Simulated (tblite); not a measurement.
Run report: C3H8AlO3 (charge −1), geometry relaxation (part 1 of 4)

System: C3H8AlO3, charge −1.
Method: GFN2-xTB geometry optimisation, gas phase (tblite 0.8.0).

It belongs to a series of runs on one base structure; here: H on C replaced by COO-.

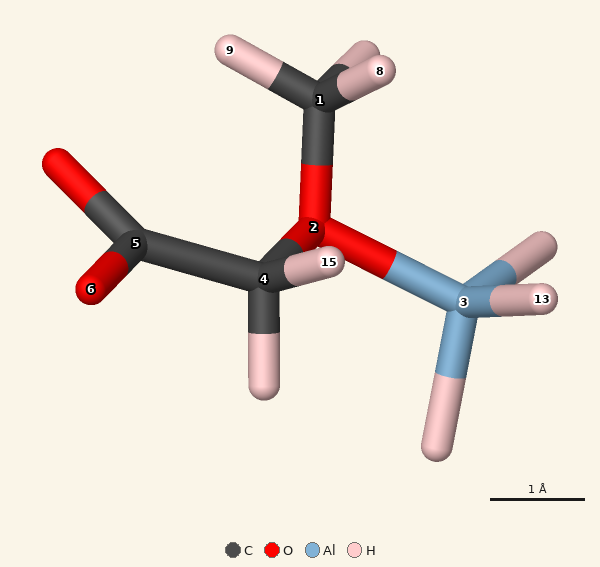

Figure 1. The structure as given in the input (stick view, seen at a tilt; atoms are numbered from 1 in the order of the input). Sticks mark near contacts. Bond lengths as drawn: Al–H 1.59 to 1.60 Å, Al–O 1.82 Å, C–C 1.46 Å, C–H 1.10 to 1.15 Å and C–O 1.28 to 1.38 Å.

## Key numbers

| quantity | value |
| --- | --- |
| outcome | converged |
| total energy | −654.7959 eV |
| hardware | 1 CPU thread, shared host |
| wall time | 1.2 s |
| peak memory | 0.18 GiB |

## Input file
```
{"job": {"kind": "relax", "xc": "GFN2-xTB", "basis": "xTB"}, "charge": -1, "multiplicity": 1}
C      0.068600     0.982800     1.034100
O     -0.158600    -0.241300     0.474600
Al    -1.880000    -0.541000    -0.017600
C      0.607500    -0.372400    -0.667600
C      2.054600    -0.316300    -0.499900
O      2.755800    -0.403300    -1.572500
O      2.765500    -0.164400     0.665600
H     -0.202500     1.832500     0.339400
H      1.088600     1.188600     1.390000
H     -0.586300     1.117500     1.964500
H     -1.981900    -2.077200    -0.453200
H     -2.930800    -0.330200     1.161500
H     -2.218200     0.346900    -1.304100
H      0.356700    -1.388900    -1.115200
H      0.256600     0.374600    -1.421400
```

The first line tells a small driver script what to run in tblite; the rest is the geometry in Å.

Run as:
```bash
OMP_NUM_THREADS=1 python <driver script> task.json out
```

## The program's output
```
step      E/eV     max force
  0    -653.18757    8.182
  1    -654.22189    1.719
  2    -654.36025    1.170
  3    -654.47615    0.525
  4    -654.50226    0.601
  5    -654.53378    0.733
  6    -654.55166    0.354
  7    -654.56470    0.345
  8    -654.57895    0.327
  9    -654.59118    0.274
 10    -654.60160    0.212
 11    -654.60927    0.201
 12    -654.61778    0.253
 13    -654.62748    0.340
 14    -654.63708    0.283
 15    -654.64450    0.232
 16    -654.65071    0.252
 17    -654.65914    0.299
 18    -654.67273    0.440
 19    -654.68671    0.417
 20    -654.69416    0.215
 21    -654.69920    0.133
 22    -654.70171    0.131
 23    -654.70393    0.139
 24    -654.70727    0.133
 25    -654.71064    0.145
 26    -654.71366    0.137
 27    -654.71614    0.127
 28    -654.71852    0.143
 29    -654.72117    0.145
 30    -654.72437    0.157
 31    -654.72757    0.165
 32    -654.73030    0.115
 33    -654.73254    0.127
 34    -654.73483    0.118
 35    -654.73712    0.126
 36    -654.73899    0.090
 37    -654.74045    0.107
 38    -654.74214    0.118
 39    -654.74448    0.148
 40    -654.74749    0.176
 41    -654.75066    0.194
 42    -654.75365    0.156
 43    -654.75625    0.144
 44    -654.75866    0.132
 45    -654.76098    0.143
 46    -654.76328    0.142
 47    -654.76553    0.124
 48    -654.76805    0.162
 49    -654.77061    0.158
 50    -654.77307    0.173
 51    -654.77497    0.132
 52    -654.77618    0.097
 53    -654.77674    0.061
 54    -654.77717    0.056
 55    -654.77775    0.069
 56    -654.77856    0.087
 57    -654.77937    0.074
 58    -654.78007    0.079
 59    -654.78062    0.083
 60    -654.78123    0.069
 61    -654.78206    0.091
 62    -654.78309    0.086
 63    -654.78388    0.059
 64    -654.78430    0.044
 65    -654.78457    0.050
 66    -654.78489    0.061
 67    -654.78529    0.063
 68    -654.78575    0.054
 69    -654.78625    0.056
 70    -654.78689    0.074
 71    -654.78775    0.070
 72    -654.78878    0.099
 73    -654.78956    0.085
 74    -654.79001    0.048
 75    -654.79024    0.039
 76    -654.79042    0.031
 77    -654.79055    0.038
 78    -654.79063    0.025
 79    -654.79070    0.021
 80    -654.79077    0.027
 81    -654.79088    0.038
 82    -654.79102    0.047
 83    -654.79120    0.042
 84    -654.79141    0.045
 85    -654.79163    0.043
 86    -654.79183    0.036
 87    -654.79206    0.041
 88    -654.79231    0.058
 89    -654.79259    0.079
 90    -654.79288    0.083
 91    -654.79316    0.061
 92    -654.79343    0.035
 93    -654.79365    0.034
 94    -654.79385    0.055
 95    -654.79405    0.058
 96    -654.79425    0.042
 97    -654.79445    0.039
 98    -654.79464    0.032
 99    -654.79478    0.031
100    -654.79487    0.025
101    -654.79495    0.023
102    -654.79505    0.026
103    -654.79516    0.033
104    -654.79528    0.026
105    -654.79536    0.016
106    -654.79539    0.017
107    -654.79541    0.016
108    -654.79544    0.017
109    -654.79549    0.023
110    -654.79554    0.026
111    -654.79558    0.022
112    -654.79561    0.013
113    -654.79563    0.012
114    -654.79566    0.018
115    -654.79570    0.022
116    -654.79574    0.017
117    -654.79578    0.013
118    -654.79581    0.013
119    -654.79584    0.016
120    -654.79587    0.016
121    -654.79589    0.011
122    -654.79590    0.007
```

## Trajectory as extended XYZ (Å, eV, eV/Å), 54 of the 123 frames kept, from step=0 to step=122
```
15
Properties=species:S:1:pos:R:3:forces:R:3 step=0 energy=-653.18757
C     0.0686    0.9828    1.0341   -0.7760   2.8610   2.0240
O    -0.1586   -0.2413    0.4746   -0.5650  -0.3950   0.7820
Al   -1.8800   -0.5410   -0.0176   -1.9750  -1.0600  -0.6100
C     0.6075   -0.3724   -0.6676   -1.1870  -1.2350  -1.6210
C     2.0546   -0.3163   -0.4999    7.9580   0.5830   1.8080
O     2.7558   -0.4033   -1.5725   -1.9930   0.0720   1.4340
O     2.7655   -0.1644    0.6656   -4.1350  -0.4800  -3.7350
H    -0.2025    1.8325    0.3394    0.1040  -0.6410   0.3420
H     1.0886    1.1886    1.3900    0.1870  -0.6520  -0.3710
H    -0.5863    1.1175    1.9645    0.4310  -0.3520  -1.0680
H    -1.9819   -2.0772   -0.4532    0.4690   0.0880   0.1440
H    -2.9308   -0.3302    1.1615    0.5490   0.3260   0.1980
H    -2.2182    0.3469   -1.3041    0.3710   0.2900   0.2090
H     0.3567   -1.3889   -1.1152    0.1560   0.7830   0.3640
H     0.2566    0.3746   -1.4214    0.4070  -0.1880   0.0990
15
Properties=species:S:1:pos:R:3:forces:R:3 step=2 energy=-654.36025
C     0.0543    1.0365    1.0717    0.0510   0.1750   0.1190
O    -0.1755   -0.2394    0.4981   -0.3290   0.4240   0.1990
Al   -1.9304   -0.5695   -0.0351   -0.9330  -0.5730  -0.4130
C     0.5933   -0.3935   -0.6930    0.1990   0.1080   0.3420
C     2.1847   -0.3086   -0.4825    0.3530  -0.0920  -0.5870
O     2.7348   -0.4039   -1.5735    0.4760  -0.0270  -0.6240
O     2.6908   -0.1693    0.6270   -0.6490   0.0720   0.4040
H    -0.2012    1.8200    0.3473   -0.0640   0.0370   0.0860
H     1.0938    1.1725    1.3812    0.1200  -0.3190  -0.1420
H    -0.5815    1.1112    1.9458   -0.2740   0.0630   0.1590
H    -1.9696   -2.0770   -0.4494    0.2750  -0.2030   0.0560
H    -2.9165   -0.3206    1.1683    0.3020   0.2700   0.2600
H    -2.2088    0.3555   -1.2983    0.1810   0.2560   0.1330
H     0.3598   -1.3758   -1.1088   -0.0010  -0.0720   0.0350
H     0.2677    0.3701   -1.4208    0.2930  -0.1200  -0.0260
15
Properties=species:S:1:pos:R:3:forces:R:3 step=5 energy=-654.53378
C     0.0485    1.0545    1.0912   -0.1590   0.0420  -0.0520
O    -0.2097   -0.2051    0.4977   -0.1150  -0.0710  -0.2990
Al   -2.0183   -0.6187   -0.0747    0.2020   0.1020   0.0820
C     0.6041   -0.3920   -0.6751   -0.0370  -0.0490  -0.2950
C     2.2195   -0.3150   -0.5261   -0.3100   0.0670   0.6610
O     2.7829   -0.4043   -1.6095    0.1320   0.0060   0.1060
O     2.6273   -0.1661    0.6321    0.1390  -0.0490  -0.5130
H    -0.2076    1.8328    0.3586    0.0430   0.1210   0.2270
H     1.1068    1.1359    1.3673   -0.1480  -0.1490  -0.0070
H    -0.6070    1.1233    1.9622    0.0830   0.0900  -0.0390
H    -1.9392   -2.1152   -0.4466    0.0590  -0.3250  -0.0410
H    -2.8833   -0.2893    1.2007    0.1020   0.0950   0.1230
H    -2.1914    0.3854   -1.2846   -0.0440   0.1000  -0.0020
H     0.3600   -1.3742   -1.0944   -0.0540  -0.0230   0.1530
H     0.3030    0.3559   -1.4209    0.1070   0.0430  -0.1050
15
Properties=species:S:1:pos:R:3:forces:R:3 step=7 energy=-654.56470
C     0.0407    1.0528    1.0898   -0.0640   0.0340  -0.0410
O    -0.2210   -0.2016    0.4775   -0.1620   0.0930  -0.0490
Al   -2.0201   -0.6204   -0.0768    0.1770  -0.0490   0.0770
C     0.6042   -0.3924   -0.6835   -0.0450  -0.0020  -0.1510
C     2.2025   -0.3157   -0.5233    0.1480  -0.0090  -0.1120
O     2.7952   -0.4030   -1.5977   -0.2050  -0.0150   0.0770
O     2.6310   -0.1665    0.6177    0.1060   0.0500   0.3240
H    -0.2074    1.8451    0.3708    0.0380   0.0880   0.1770
H     1.1015    1.1220    1.3651   -0.1750  -0.1480  -0.0120
H    -0.6091    1.1316    1.9664    0.0920  -0.0220  -0.1140
H    -1.9309   -2.1409   -0.4486    0.0300  -0.0720   0.0090
H    -2.8723   -0.2785    1.2136    0.1280   0.0530   0.0500
H    -2.1911    0.3962   -1.2824   -0.0570   0.0430   0.0070
H     0.3570   -1.3759   -1.0837   -0.0640  -0.1290   0.0030
H     0.3153    0.3554   -1.4267    0.0530   0.0860  -0.2450
15
Properties=species:S:1:pos:R:3:forces:R:3 step=9 energy=-654.59118
C     0.0285    1.0527    1.0853    0.0400  -0.0490  -0.0460
O    -0.2459   -0.1884    0.4508   -0.0680   0.1800  -0.0670
Al   -2.0121   -0.6282   -0.0749    0.0410  -0.0930   0.0060
C     0.6004   -0.3922   -0.7006   -0.0540   0.0600   0.1100
C     2.1987   -0.3160   -0.5187    0.2240   0.0240   0.1560
O     2.7965   -0.4033   -1.5862   -0.1070  -0.0500  -0.2050
O     2.6365   -0.1640    0.6212   -0.1450   0.0230   0.2160
H    -0.2048    1.8667    0.3960    0.0040   0.1480  -0.0180
H     1.0845    1.0945    1.3616    0.0290  -0.1050   0.0200
H    -0.6069    1.1384    1.9642   -0.0700  -0.1130   0.0210
H    -1.9188   -2.1735   -0.4496    0.0050   0.1550   0.0600
H    -2.8490   -0.2623    1.2319    0.1530  -0.0180  -0.0250
H    -2.1949    0.4110   -1.2785   -0.0670  -0.0760   0.0540
H     0.3491   -1.3871   -1.0725   -0.0180  -0.0130  -0.0980
H     0.3337    0.3597   -1.4518    0.0320  -0.0730  -0.1840
15
Properties=species:S:1:pos:R:3:forces:R:3 step=12 energy=-654.61778
C     0.0184    1.0563    1.0791    0.0220   0.1050   0.0520
O    -0.2809   -0.1547    0.4124    0.0180   0.0630  -0.1050
Al   -2.0049   -0.6452   -0.0746   -0.0530   0.0890  -0.0260
C     0.5940   -0.3866   -0.7109    0.0790   0.0210  -0.0200
C     2.2134   -0.3144   -0.5048   -0.2520  -0.0080  -0.0210
O     2.7873   -0.4088   -1.5854    0.0670  -0.0100   0.1920
O     2.6255   -0.1598    0.6439   -0.0150  -0.0330  -0.1260
H    -0.1993    1.9052    0.4225    0.0680   0.0290   0.0090
H     1.0726    1.0522    1.3601    0.0700  -0.0020   0.0260
H    -0.6140    1.1300    1.9631   -0.0670  -0.1220  -0.0160
H    -1.9048   -2.1891   -0.4424   -0.0160   0.1330   0.0540
H    -2.8035   -0.2485    1.2487    0.1030  -0.0880  -0.0190
H    -2.2081    0.4149   -1.2669   -0.1080  -0.1640   0.0240
H     0.3408   -1.3926   -1.0705    0.0570   0.1610  -0.0300
H     0.3590    0.3493   -1.4962    0.0270  -0.1730   0.0070
15
Properties=species:S:1:pos:R:3:forces:R:3 step=14 energy=-654.63708
C     0.0164    1.0659    1.0778    0.0070   0.0790   0.0650
O    -0.3016   -0.1216    0.3765    0.0710   0.0310   0.0120
Al   -2.0012   -0.6488   -0.0753   -0.0800   0.1430   0.0000
C     0.5952   -0.3787   -0.7155    0.0550  -0.0050  -0.1560
C     2.2056   -0.3134   -0.4933   -0.2430  -0.0330  -0.1410
O     2.7820   -0.4151   -1.5729    0.1330  -0.0040   0.2240
O     2.6139   -0.1594    0.6563    0.0140  -0.0250  -0.0750
H    -0.1886    1.9367    0.4389    0.1220  -0.0730   0.1390
H     1.0725    1.0235    1.3631   -0.0530   0.0740   0.0130
H    -0.6266    1.1079    1.9608    0.0310  -0.0330  -0.1120
H    -1.8987   -2.1781   -0.4304   -0.0030  -0.0260   0.0090
H    -2.7608   -0.2506    1.2553    0.0120  -0.0670   0.0850
H    -2.2306    0.3969   -1.2563   -0.1470  -0.0980  -0.1010
H     0.3407   -1.3814   -1.0766    0.0600   0.0090   0.0470
H     0.3771    0.3241   -1.5304    0.0210   0.0250  -0.0090
15
Properties=species:S:1:pos:R:3:forces:R:3 step=16 energy=-654.65071
C     0.0158    1.0741    1.0793    0.0480  -0.0590  -0.0040
O    -0.3128   -0.0939    0.3473    0.0870   0.0000   0.0250
Al   -2.0030   -0.6436   -0.0756   -0.0520   0.0320   0.0230
C     0.5978   -0.3721   -0.7270   -0.0560   0.0190  -0.0910
C     2.1862   -0.3142   -0.4883    0.1280  -0.0070  -0.0330
O     2.7884   -0.4206   -1.5532    0.0880  -0.0350  -0.0340
O     2.6038   -0.1607    0.6596   -0.1380  -0.0040   0.0820
H    -0.1732    1.9589    0.4602    0.1010  -0.0040   0.1080
H     1.0693    1.0057    1.3665   -0.0220   0.0940   0.0480
H    -0.6354    1.0909    1.9542    0.0150   0.0230  -0.0490
H    -1.8934   -2.1742   -0.4211    0.0010  -0.0370  -0.0040
H    -2.7275   -0.2550    1.2677   -0.0480  -0.0310   0.1420
H    -2.2573    0.3790   -1.2556   -0.1740  -0.0270  -0.1800
H     0.3438   -1.3747   -1.0775    0.0250  -0.1230   0.0470
H     0.3931    0.3083   -1.5584   -0.0040   0.1590  -0.0800
15
Properties=species:S:1:pos:R:3:forces:R:3 step=18 energy=-654.67273
C     0.0175    1.0837    1.0814    0.0620  -0.1730  -0.0890
O    -0.3277   -0.0445    0.2945    0.0420  -0.0300  -0.0870
Al   -2.0124   -0.6341   -0.0746    0.0390  -0.1190   0.0320
C     0.5966   -0.3588   -0.7596   -0.0640   0.0440   0.0180
C     2.1674   -0.3162   -0.4824    0.4230   0.0390   0.1160
O     2.8104   -0.4339   -1.5214    0.0350  -0.0590  -0.2360
O     2.5702   -0.1633    0.6731   -0.2500  -0.0080   0.1380
H    -0.1357    2.0005    0.5120    0.0290   0.1130  -0.0400
H     1.0607    0.9800    1.3774    0.1270   0.0450   0.1240
H    -0.6495    1.0650    1.9380   -0.0500   0.0570   0.0940
H    -1.8820   -2.1761   -0.4054   -0.0150   0.0410   0.0050
H    -2.6712   -0.2629    1.3076   -0.1000   0.0060   0.1120
H    -2.3228    0.3476   -1.2727   -0.1900  -0.0030  -0.1550
H     0.3505   -1.3761   -1.0719   -0.0310  -0.0720   0.0020
H     0.4235    0.2971   -1.6179   -0.0560   0.1180  -0.0340
15
Properties=species:S:1:pos:R:3:forces:R:3 step=21 energy=-654.69920
C     0.0270    1.0869    1.0806    0.0160   0.0110   0.0080
O    -0.3337    0.0051    0.2371   -0.0680  -0.0010  -0.0650
Al   -2.0205   -0.6265   -0.0699    0.0520  -0.0440   0.0040
C     0.5979   -0.3421   -0.7980    0.0980   0.0140   0.0150
C     2.1761   -0.3161   -0.4759    0.0110  -0.0090   0.0080
O     2.8403   -0.4538   -1.4984    0.0960   0.0030   0.0110
O     2.5149   -0.1693    0.6993    0.0650  -0.0440  -0.0180
H    -0.0877    2.0433    0.5643   -0.0220   0.0080  -0.0780
H     1.0629    0.9638    1.4029    0.0150  -0.0760   0.0660
H    -0.6649    1.0388    1.9208    0.0230   0.0750   0.0270
H    -1.8751   -2.1644   -0.3867   -0.0030  -0.0170   0.0010
H    -2.6261   -0.2782    1.3567   -0.0850   0.0380  -0.0180
H    -2.4190    0.3023   -1.3077   -0.1150  -0.0490   0.0460
H     0.3584   -1.3765   -1.0689   -0.0420   0.0840  -0.0540
H     0.4452    0.2945   -1.6782   -0.0430   0.0060   0.0480
15
Properties=species:S:1:pos:R:3:forces:R:3 step=23 energy=-654.70393
C     0.0298    1.0844    1.0803   -0.0130   0.0800   0.0150
O    -0.3320   -0.0010    0.2392    0.0210   0.0550   0.0630
Al   -2.0170   -0.6297   -0.0688   -0.0510   0.0180   0.0070
C     0.6040   -0.3418   -0.7953   -0.0090   0.0170  -0.0340
C     2.1850   -0.3164   -0.4774   -0.0410  -0.0360  -0.0660
O     2.8473   -0.4534   -1.5023    0.0440   0.0250   0.1180
O     2.5178   -0.1729    0.6990    0.1330  -0.0370  -0.0120
H    -0.0901    2.0381    0.5541    0.0250  -0.0580  -0.0190
H     1.0670    0.9657    1.4094   -0.0680  -0.0750  -0.0040
H    -0.6617    1.0475    1.9237    0.0380   0.0410  -0.0310
H    -1.8778   -2.1633   -0.3882    0.0160  -0.0550   0.0010
H    -2.6423   -0.2768    1.3542   -0.0350   0.0240  -0.0490
H    -2.4272    0.2994   -1.3087   -0.0780  -0.0650   0.0720
H     0.3557   -1.3717   -1.0731   -0.0020   0.0460  -0.0610
H     0.4369    0.3001   -1.6680    0.0210   0.0220   0.0000
```

Hardware used: one thread of Arm Neoverse N1. The machine was shared with other jobs.
